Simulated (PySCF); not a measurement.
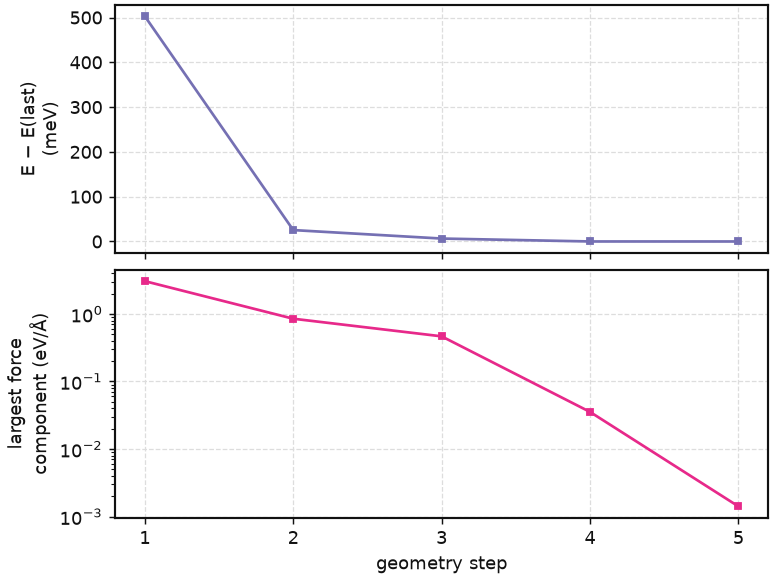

History of a geometry optimisation. The start has point group D∞h, which is kept. A held symmetry can leave a saddle point.

The run: CBr2 molecule, by RKS-based PBE0, C def2-TZVP, Br def2-TZVP; non-relativistic Hamiltonian; density fitting in PySCF.

### How did the optimisation end?

The optimisation met its thresholds at geometry 5, counting the start as the first. The energy fell by about 500 meV from the first step to the last. The largest force component goes from about 3.1 eV/Å at the start to 1.4 × 10⁻³ eV/Å at the end.

Time and hardware: the PySCF run behind this (3 atoms in its input) needed 7.5 s of wall time on 4 threads (processor not recorded).
